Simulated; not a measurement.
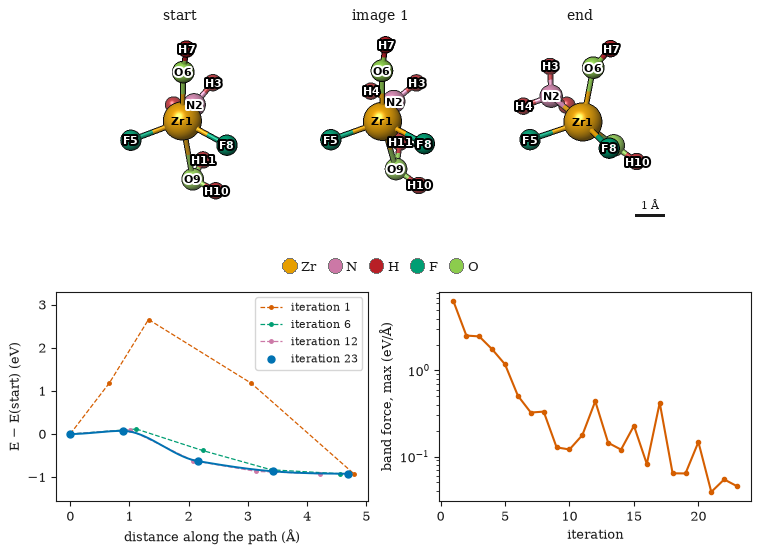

A nudged-elastic-band calculation for ZrNH₅O₂F₂. Images are numbered from 0 (start) to 4 (end). The plot follows the band through its iterations. A ball-and-stick model, seen from a free direction.

Level of theory: RKS PBE-D4/def2-SVP. Settings: 3 movable images; climbing image; force threshold 0.05 eV/Å; iteration limit 60; starting path through a guess of the saddle point.

Question: Judge this run.

Answer: The run is converged, with reservations. The band converged in 23 iterations. The largest component of the band force went from 6.4 to 0.045 eV/Å. The climbing image converged on the top of the path. Its curvatures weren't checked. So few images resolve the path coarsely. The first iteration put the highest image at 2.66 eV. The highest point, image 1, lies 0.07 eV above the start and 0.99 eV above the end; the end is at −0.92 eV relative to the start.

Run time: the PBE-D4/def2-SVP path search behind this (11 atoms in its input) took 1.9 min (wall time) on 4 threads of Arm Neoverse V1, with a peak memory of 0.2 GiB. The host was shared with other jobs. The program was a development build.
